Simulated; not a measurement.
LiTi$_{12}$: several calculations on one system

## 1. Relaxation

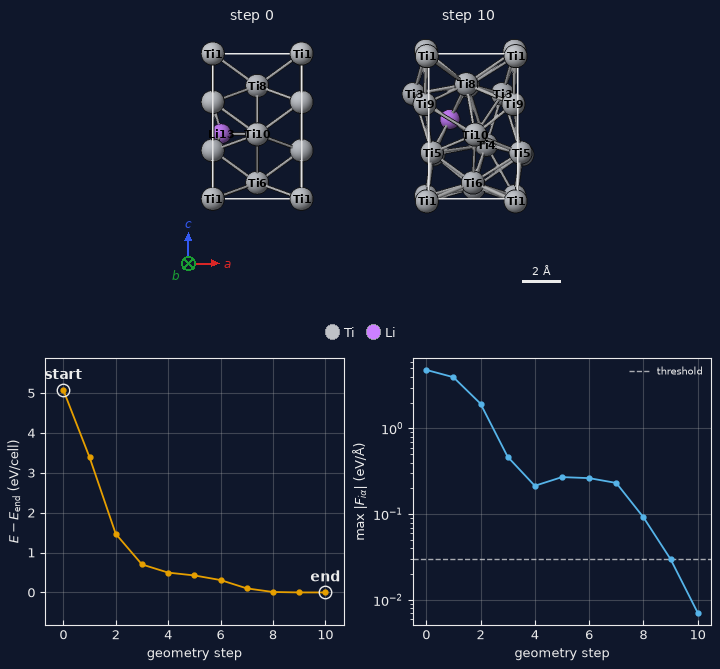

First and last geometry of a relaxation of a defect cell of composition LiTi12, with the history of the run. Style: ball-and-stick. Shown: the cell of the calculation, reduced to other axes, along the b axis. Lengths and directions refer to the drawn axes.

It is an interstitial Li in hcp Ti. The run was meant to prepare an end point of a later path (interstitial hop) calculation, from a guessed geometry; whether the relaxed structure still is that end point isn't judged here.

These are results of DFT LDA, scalar-relativistic, plane waves, PAW, not measurements. Settings: plane-wave cutoff 420 eV; k-point mesh 3 × 2 × 4; occupations fermi dirac; smearing width 0.15 eV; no spin polarisation; atoms relaxed in a fixed cell; force threshold 0.03 eV/Å; at most 60 steps.

> Did the run converge, and what did it change?

It converged. The energy falls by 5.073 eV per cell of the calculation in 10 geometry steps. Largest force component: 4.8 eV/Å at the start, 0.0071 eV/Å at the end. The Li atom moves most: 1.01 Å roughly along [3 1 2]. By element the largest moves are Li 1.01 Å, Ti 0.91 Å. The cell doesn't change. Among the contacts that change: Ti–Ti 2.896 → 4.678 Å, Ti–Ti 4.134 → 3.095 Å, Li–Ti 3.492 → 2.575 Å, Li–Ti 1.782 → 2.640 Å. New near contacts form, among them: Li–Ti (3.48 → 2.64 Å), Li–Ti (3.49 → 2.57 Å), Ti–Ti (4.13 → 3.10 Å). Near contacts open, among them: Ti–Ti (2.90 → 4.68 Å). Among the angles between lasting bonds that change: Ti–Li–Ti 105.7° → 179.7°, Ti–Li–Ti 178.3° → 119.0°, Ti–Li–Ti 112.5° → 78.5°. The run took 35 s on 4 threads of Intel(R) Xeon(R) Platinum 8488C (Sapphire Rapids), on a shared host, peak memory 0.86 GiB.

```csv
step,"E − E(0), meV/atom","largest force component, eV/Å"
0,0.00,4.8151
1,-129.56,3.9585
2,-277.29,1.9462
3,-336.24,0.4678
4,-351.98,0.2149
5,-357.45,0.2714
6,-366.31,0.2640
7,-382.38,0.2320
8,-389.38,0.0925
9,-390.21,0.0301
10,-390.27,0.0071
```

Limits of the set-up: the periodic images lie only 4.7 Å apart, so the values are limited by the cell's size.

## 2. Relaxation

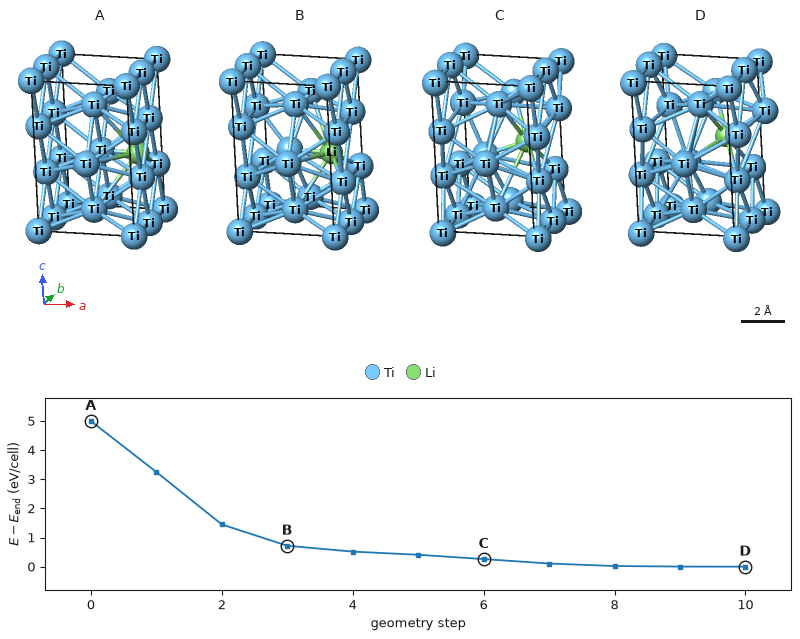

Frames of a relaxation of a defect cell of composition LiTi$_{12}$, marked on the history of the run. The picture is a ball-and-stick view of the cell of the calculation, reduced to other axes, seen slightly off an axis. Lengths and directions refer to the drawn axes.

It is an interstitial Li in hcp Ti. The run was meant to prepare an end point of a later path (interstitial hop) calculation, from a guessed geometry; whether the relaxed structure still is that end point isn't judged here.

These are results of an electronic-structure code, DFT LDA, scalar-relativistic, plane waves, PAW, not measurements.

Input file:
```yaml
crystal:
  lattice:
    - [5.9, 0.0, 0.0]
    - [-4.425, 7.664325, 0.0]
    - [0.0, 0.0, 4.6846]
  atoms:
    - { symbol: Ti, position: [0.0, 0.0, 0.0] }
    - { symbol: Ti, position: [0.16666666, 0.22222222, 0.5] }
    - { symbol: Ti, position: [-1.0e-08, 0.33333333, 0.0] }
    - { symbol: Ti, position: [0.16666666, 0.55555554, 0.5] }
    - { symbol: Ti, position: [-1.0e-08, 0.66666665, 0.0] }
    - { symbol: Ti, position: [0.16666665, 0.88888887, 0.5] }
    - { symbol: Ti, position: [0.5, 0.0, 0.0] }
    - { symbol: Ti, position: [0.66666666, 0.22222222, 0.5] }
    - { symbol: Ti, position: [0.49999999, 0.33333333, 0.0] }
    - { symbol: Ti, position: [0.66666666, 0.55555554, 0.5] }
    - { symbol: Ti, position: [0.49999999, 0.66666665, 0.0] }
    - { symbol: Ti, position: [0.66666665, 0.88888887, 0.5] }
    - { symbol: Li, position: [0.16035361, 0.55641556, 1.11615452] }
basis:
  ecutwfc: 420.0
kpoints:
  mp_grid: { grid: [3, 2, 4] }
hamiltonian:
  xc: lda
scf:
  occupations: { method: fermi_dirac, width: 0.15 }
  lower_state_search: "off"
relax:
  f_tol: 0.03
  max_steps: 60
  adjacent_minimum: "off"
output:
  write_density: true
  write_potential: true
  elf: true
  volumetric_format: npy
```

Command:
```bash
dft run input.yaml --threads 4 --pin off --max-ram 10240MiB --backend cpu --events-out ev --progress --plain --runs-dir out
```

What happens along the run?

After 10 geometry steps the energy has fallen by 4.998 eV per cell of the calculation. Largest force component: 4.9 eV/Å at the start, 0.019 eV/Å at the end. Li13 moves most: 0.98 Å along [−3 1 3]. By element the largest moves are Li 0.98 Å, Ti 0.90 Å. The cell stays as it was. Among the contacts that change: Ti3–Ti4 2.896 → 4.674 Å, Ti3–Ti12 4.134 → 3.097 Å, Ti2–Li13 3.477 → 2.572 Å, Ti3–Ti11 2.950 → 3.797 Å. New near contacts form, among them: Ti2–Li13 (3.48 → 2.57 Å), Ti3–Ti12 (4.13 → 3.10 Å), Ti4–Ti7 (4.13 → 3.10 Å). Near contacts open, among them: Ti3–Ti4 (2.90 → 4.67 Å). The run took 43 s on 4 threads of Intel(R) Xeon(R) Platinum 8488C (Sapphire Rapids), on a shared host, peak memory 0.93 GiB. From step 0 to 3: Ti4 moves most (0.58 Å), energy −4.279 eV per cell of the calculation. From step 3 to 6: Li13 moves most (0.58 Å), energy −0.458 eV per cell of the calculation. From step 6 to 10: Ti3 moves most (0.33 Å), energy −0.260 eV per cell of the calculation.

```tsv
step	E − E(0), meV/atom	largest force component, eV/Å
0	0.00	4.8751
1	-134.47	3.4074
2	-272.91	1.6696
3	-329.19	0.5339
4	-344.70	0.2071
5	-352.97	0.3544
6	-364.39	0.3690
7	-376.10	0.3539
8	-382.69	0.1291
9	-384.16	0.0673
10	-384.43	0.0185
```

Limits of the set-up: the periodic images lie only 4.7 Å apart, so the values are limited by the cell's size.

## 3. Path

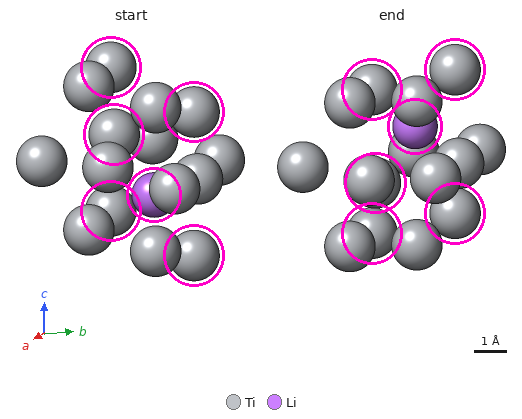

The two relaxed end points of a path for Ti with an interstitial Li (13 atoms in the cell). Style: spheres-only. Shown: the atoms within 4.1 Å of the middle of the path, slightly off an axis. The atoms that move most are ringed.

Level of theory: DFT LDA, scalar-relativistic, plane waves, PAW.

Input
```yaml
crystal:
  lattice:
    - [5.9, 0.0, 0.0]
    - [-4.425, 7.664325, 0.0]
    - [0.0, 0.0, 4.6846]
  atoms:
    - { symbol: Ti, position: [0.02929269, 0.01733499, 0.02141277] }
    - { symbol: Ti, position: [0.1937741, 0.22358318, 0.55903041] }
    - { symbol: Ti, position: [-0.05488784, 0.27731326, 0.17022778] }
    - { symbol: Ti, position: [0.23361523, 0.62812598, 0.3537032] }
    - { symbol: Ti, position: [-0.01499291, 0.68142258, -0.03526313] }
    - { symbol: Ti, position: [0.14891331, 0.88788342, 0.50264325] }
    - { symbol: Ti, position: [0.47568785, -0.01923017, 0.03293047] }
    - { symbol: Ti, position: [0.62494867, 0.21044508, 0.57836067] }
    - { symbol: Ti, position: [0.50295801, 0.34765775, 0.04608966] }
    - { symbol: Ti, position: [0.67549203, 0.55757428, 0.47812214] }
    - { symbol: Ti, position: [0.5544806, 0.69519769, -0.05384404] }
    - { symbol: Ti, position: [0.70235519, 0.92462561, 0.49096745] }
    - { symbol: Li, position: [0.09044387, 0.45281476, 0.76200508] }
basis:
  ecutwfc: 420.0
kpoints:
  mp_grid: { grid: [3, 2, 4] }
hamiltonian:
  xc: lda
scf:
  occupations: { method: fermi_dirac, width: 0.15 }
  lower_state_search: "off"
neb:
  images: 7
  f_tol: 0.03
  initial_path: idpp
  max_iterations: 72
  spring: 2.0
  final_atoms:
    - { symbol: Ti, position: [0.02869567, 0.01780135, -0.01955273] }
    - { symbol: Ti, position: [0.19411267, 0.2236739, 0.44376427] }
    - { symbol: Ti, position: [-0.05540444, 0.27771159, -0.1682107] }
    - { symbol: Ti, position: [0.23221607, 0.62811995, 0.64783897] }
    - { symbol: Ti, position: [-0.01483693, 0.68130245, 0.03816248] }
    - { symbol: Ti, position: [0.14830835, 0.88839372, 0.49926904] }
    - { symbol: Ti, position: [0.47519271, -0.01844353, -0.03141796] }
    - { symbol: Ti, position: [0.62546454, 0.21118215, 0.42287096] }
    - { symbol: Ti, position: [0.50308762, 0.34821816, -0.04452924] }
    - { symbol: Ti, position: [0.67553838, 0.55821947, 0.52326939] }
    - { symbol: Ti, position: [0.55461797, 0.69579585, 0.05450581] }
    - { symbol: Ti, position: [0.70172904, 0.92498819, 0.51046963] }
    - { symbol: Li, position: [0.09163188, 0.45278554, 1.23971461] }
  order_check: true
```

Run as
```bash
dft run input.yaml --threads 4 --pin off --max-ram 10240MiB --backend cpu --events-out ev --progress --plain --runs-dir out
```

### Predict the minimum-energy path and its barrier.

The two ends have the same energy, and the highest point, image 4, lies 0.37 eV above the start. The Li atom travels furthest, 2.24 Å from end to end, along +c, on a path that bends up to 1.04 Å away from the straight line. It doesn't move alone: Ti (1.59 Å), Ti (1.38 Å) move with it. The band converged in 21 iterations. The climbing image converged on the top of the path. A check of its curvatures found one unstable direction (−0.27 eV/Å²), as a transition state must have.

Energies of the converged images:

```json
{"image": "0", "path (Å)": "0.00", "E (eV)": "0.000"}
{"image": "1", "path (Å)": "0.83", "E (eV)": "0.097"}
{"image": "2", "path (Å)": "1.66", "E (eV)": "0.123"}
{"image": "3", "path (Å)": "2.50", "E (eV)": "0.276"}
{"image": "4", "path (Å)": "3.33", "E (eV)": "0.371"}
{"image": "5", "path (Å)": "4.14", "E (eV)": "0.281"}
{"image": "6", "path (Å)": "4.96", "E (eV)": "0.129"}
{"image": "7", "path (Å)": "5.78", "E (eV)": "0.097"}
{"image": "8", "path (Å)": "6.59", "E (eV)": "0.000"}
```

The geometry at the top of the path:

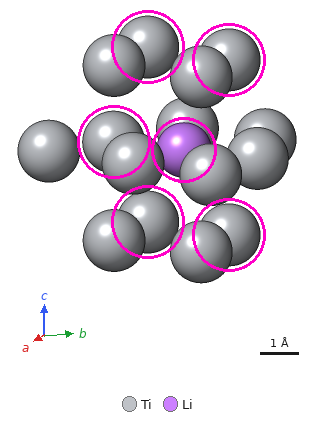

Limits of the set-up: the periodic images lie only 4.7 Å apart, so the values are limited by the cell's size.

Cost: 12 min on 4 threads of Intel(R) Xeon(R) Platinum 8488C (Sapphire Rapids), with other jobs on the host, peak memory 2.3 GiB.
